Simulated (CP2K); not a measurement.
# CH9NSi2 ((H3Si)2NMe): a chain of runs

We compute a geometry optimisation (GFN2-xTB), then a short trajectory (GFN2-xTB) of CH9NSi2 ((H3Si)2NMe). 

The results are computed with CP2K 2026.2.

2 further runs of the same task are left out: 2 set aside as unsound or not needed.

## (1) The structure to begin with

CH9NSi2 has 13 atoms, charge 0, and is taken as a singlet. The coordinates come from a GFN2-xTB relaxation. The run starts from this shape.

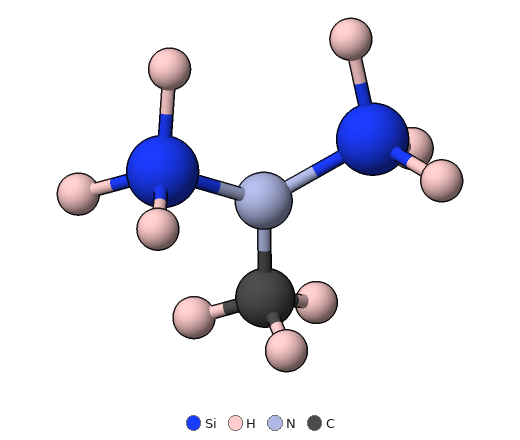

The structure, seen from a chosen angle (silicon blue, hydrogen pink, nitrogen light blue, carbon dark grey).

## (2) A structure relaxation at GFN2-xTB (run 1)

The input, molecule.pdb:

```
HETATM    1 Si   MOL A   1       0.310   1.677   0.149  1.00  0.00          SI
HETATM    2 H    MOL A   1       1.151   1.854   1.342  1.00  0.00           H
HETATM    3 H    MOL A   1       1.023   2.087  -1.053  1.00  0.00           H
HETATM    4 H    MOL A   1      -0.941   2.421   0.336  1.00  0.00           H
HETATM    5 N    MOL A   1      -0.131   0.013  -0.073  1.00  0.00           N
HETATM    6 C    MOL A   1      -0.986  -0.549   0.953  1.00  0.00           C
HETATM    7 Si   MOL A   1       0.660  -1.122  -1.120  1.00  0.00          SI
HETATM    8 H    MOL A   1       1.692  -1.894  -0.411  1.00  0.00           H
HETATM    9 H    MOL A   1       1.249  -0.348  -2.206  1.00  0.00           H
HETATM   10 H    MOL A   1      -0.378  -2.043  -1.595  1.00  0.00           H
HETATM   11 H    MOL A   1      -1.479  -1.449   0.586  1.00  0.00           H
HETATM   12 H    MOL A   1      -1.752   0.170   1.243  1.00  0.00           H
HETATM   13 H    MOL A   1      -0.418  -0.817   1.849  1.00  0.00           H
END
```

The input, calc.inp:

```
&GLOBAL
 PROJECT calc
 RUN_TYPE GEO_OPT
 PRINT_LEVEL LOW
&END GLOBAL

&MOTION
 &GEO_OPT
  OPTIMIZER LBFGS
  MAX_ITER 100
  MAX_FORCE 4.5E-04
  RMS_FORCE 3.0E-04
 &END GEO_OPT
 &PRINT
  &TRAJECTORY
   &EACH
    GEO_OPT 1
   &END EACH
  &END TRAJECTORY
  &FORCES ON
   &EACH
    GEO_OPT 1
   &END EACH
  &END FORCES
  &RESTART OFF
  &END RESTART
  &RESTART_HISTORY OFF
  &END RESTART_HISTORY
 &END PRINT
&END MOTION

&FORCE_EVAL
 METHOD Quickstep
 &DFT
  CHARGE 0
  MULTIPLICITY 1
  &QS
   METHOD XTB
   EPS_DEFAULT 1.0E-10
   &XTB
    GFN_TYPE TBLITE
    &TBLITE
     METHOD GFN2
    &END TBLITE
    CHECK_ATOMIC_CHARGES F
   &END XTB
  &END QS
  &POISSON
   PERIODIC NONE
   POISSON_SOLVER ANALYTIC
  &END POISSON
  &SCF
   SCF_GUESS ATOMIC
   EPS_SCF 1.0E-07
   MAX_SCF 150
   ADDED_MOS 2
   &DIAGONALIZATION
    ALGORITHM STANDARD
   &END DIAGONALIZATION
   &MIXING
    METHOD DIRECT_P_MIXING
    ALPHA 0.4
   &END MIXING
  &END SCF
  &PRINT
   &MOMENTS
    PERIODIC F
    REFERENCE COM
    MAX_MOMENT 1
   &END MOMENTS
   &MULLIKEN OFF
   &END MULLIKEN
   &HIRSHFELD OFF
   &END HIRSHFELD
  &END PRINT
 &END DFT
 &SUBSYS
  &CELL
   ABC [angstrom] 19.4 20.5 20.1
   PERIODIC NONE
  &END CELL
  &TOPOLOGY
   COORD_FILE_NAME molecule.pdb
   COORD_FILE_FORMAT PDB
   CONN_FILE_FORMAT OFF
   &CENTER_COORDINATES
   &END CENTER_COORDINATES
  &END TOPOLOGY
 &END SUBSYS
&END FORCE_EVAL
```

Launch:

```
$ OMP_NUM_THREADS=1 cp2k.psmp -i calc.inp -o calc.out
```

Log:

```text
CP2K| version string:                                       CP2K version 2026.2
[...]
 GLOBAL| Method name                                                        CP2K
[...]
 GLOBAL| Run type                                                        GEO_OPT
[...]
                             - Atoms:                                         13
[...]
                             - Spherical basis functions:                     35
[...]
 Number of electrons:                                                         26
[...]
  *** SCF run converged in    18 steps ***
[...]
 ENERGY| Total FORCE_EVAL ( QS ) energy [hartree]            -13.155090292457164
[...]
 OPT| Step number                                                              1
[...]
 OPT| Total energy [hartree]                                      -13.1550910441
[...]
 ***                    GEOMETRY OPTIMIZATION COMPLETED                      ***
[...]
  *** SCF run converged in     1 steps ***
[...]
  Fermi energy:                                                -0.22597061229691
[...]
 TB_DIPOLE| Moment [Debye]          0.26737172       0.06338961      -0.03389279
 TB_DIPOLE| Derivative [a.u.]       0.00000000       0.00000000       0.00000000
 ENERGY| Total FORCE_EVAL ( QS ) energy [hartree]            -13.155091044086355
[...]
```

Wall time 0.4 s (1 thread of Arm Neoverse V1, shared host).

## (3) Molecular dynamics at GFN2-xTB (NVE dynamics) (run 2)

The input, molecule.pdb:

```
HETATM    1 Si   MOL A   1      10.040  11.738  10.378  1.00  0.00          SI
HETATM    2 H    MOL A   1      10.881  11.915  11.571  1.00  0.00           H
HETATM    3 H    MOL A   1      10.753  12.148   9.175  1.00  0.00           H
HETATM    4 H    MOL A   1       8.789  12.482  10.564  1.00  0.00           H
HETATM    5 N    MOL A   1       9.599  10.074  10.156  1.00  0.00           N
HETATM    6 C    MOL A   1       8.744   9.512  11.181  1.00  0.00           C
HETATM    7 Si   MOL A   1      10.390   8.939   9.108  1.00  0.00          SI
HETATM    8 H    MOL A   1      11.422   8.167   9.817  1.00  0.00           H
HETATM    9 H    MOL A   1      10.979   9.713   8.023  1.00  0.00           H
HETATM   10 H    MOL A   1       9.352   8.018   8.634  1.00  0.00           H
HETATM   11 H    MOL A   1       8.251   8.612  10.814  1.00  0.00           H
HETATM   12 H    MOL A   1       7.978  10.231  11.472  1.00  0.00           H
HETATM   13 H    MOL A   1       9.312   9.244  12.078  1.00  0.00           H
END
```

The input, qs.inp:

```
&GLOBAL
    PROJECT_NAME qs
    RUN_TYPE MD
    PRINT_LEVEL LOW
    SEED 5284
&END GLOBAL
&FORCE_EVAL
    METHOD Quickstep
    &DFT
        &QS
            METHOD XTB
            EPS_DEFAULT 1.0E-10
            &XTB
                GFN_TYPE TBLITE
                &TBLITE
                    METHOD GFN2
                &END TBLITE
                CHECK_ATOMIC_CHARGES F
            &END XTB
        &END QS
        &POISSON
            PERIODIC NONE
            POISSON_SOLVER ANALYTIC
        &END POISSON
        &SCF
            SCF_GUESS ATOMIC
            EPS_SCF 1.0E-07
            MAX_SCF 150
            ADDED_MOS 2
            &DIAGONALIZATION
                ALGORITHM STANDARD
            &END DIAGONALIZATION
            &MIXING
                METHOD DIRECT_P_MIXING
                ALPHA 0.4
            &END MIXING
        &END SCF
        &PRINT
            &MOMENTS
                PERIODIC F
                REFERENCE COM
                MAX_MOMENT 1
            &END MOMENTS
            &MULLIKEN OFF
            &END MULLIKEN
            &HIRSHFELD OFF
            &END HIRSHFELD
        &END PRINT
    &END DFT
    &SUBSYS
        &CELL
            ABC 19.4 20.5 20.1
            PERIODIC NONE
        &END CELL
        &TOPOLOGY
            COORD_FILE_NAME molecule.pdb
            COORD_FILE_FORMAT PDB
            CONN_FILE_FORMAT OFF
            &CENTER_COORDINATES
            &END CENTER_COORDINATES
        &END TOPOLOGY
    &END SUBSYS
&END FORCE_EVAL
&MOTION
    &MD
        ENSEMBLE NVE
        STEPS 30
        TIMESTEP 1
        TEMPERATURE 500
    &END MD
    &PRINT
        &TRAJECTORY
            &EACH
                MD 1
            &END EACH
        &END TRAJECTORY
        &FORCES ON
            &EACH
                MD 1
            &END EACH
        &END FORCES
        &RESTART OFF
        &END RESTART
        &RESTART_HISTORY OFF
        &END RESTART_HISTORY
    &END PRINT
&END MOTION
```

Launch:

```
$ OMP_NUM_THREADS=1 cp2k.psmp -i qs.inp -o qs.out
```

Log:

```text
CP2K| version string:                                       CP2K version 2026.2
[...]
 GLOBAL| Method name                                                        CP2K
[...]
 GLOBAL| Run type                                                             MD
[...]
                             - Atoms:                                         13
[...]
                             - Spherical basis functions:                     35
[...]
 Number of electrons:                                                         26
[...]
  *** SCF run converged in    18 steps ***
[...]
 ENERGY| Total FORCE_EVAL ( QS ) energy [hartree]            -13.155090357302337
[...]
 MD| Step number                                                               1
[...]
  *** SCF run converged in    13 steps ***
[...]
  Fermi energy:                                                -0.22669115081249
[...]
 TB_DIPOLE| Moment [Debye]          0.04358991       0.39813166       0.03561717
 TB_DIPOLE| Derivative [a.u.]      -0.00032001       0.00009228       0.00017287
 ENERGY| Total FORCE_EVAL ( QS ) energy [hartree]            -13.145718777534739
[...]
 MD| Temperature [K]                             323.325511           297.668313
[...]
```

It took 1.7 s on 1 thread of Arm Neoverse V1, shared host.

Step by step:

```
step  potential energy change (eV)  largest force (eV/Å)  temperature (K)
   0                        0.0000                0.0304              500
   2                        0.1530                1.6998              396
   4                        0.3524                2.1840              259
   6                        0.3806                2.7885              237
   8                        0.3507                2.9660              257
  10                        0.3427                2.6823              263
  12                        0.3175                2.1703              282
  14                        0.2451                1.7583              330
  16                        0.2857                1.4610              302
  18                        0.3866                2.2233              235
  20                        0.3080                2.8821              288
  22                        0.1699                3.1996              382
  24                        0.2224                2.6900              346
  26                        0.3626                2.7993              251
  28                        0.3332                1.9415              270
  30                        0.2550                1.6341              323
```

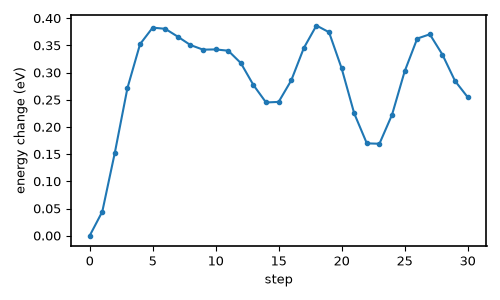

Energy along the run.

## (4) Outcome

| quantity | value |
| --- | --- |
| run 1, GFN2-xTB: total energy at the end | -13.15509 Eh |
| run 1, GFN2-xTB: dipole moment (from atomic charges alone) | 0.28 D |
| run 2, GFN2-xTB: potential energy of the last frame | -13.14572 Eh |

In words: The dipole (run 1, GFN2-xTB) comes from point charges on the atoms alone, without atomic dipoles, so it is partial. The optimisation (run 1, GFN2-xTB) took 1 steps and changed the energy by -0.000 eV. The run spans only 30 fs, so it is not equilibrated: the temperature averages 300 K over its second half, against 500 K at the start, as kinetic energy flows into the vibrations of a start near a minimum.
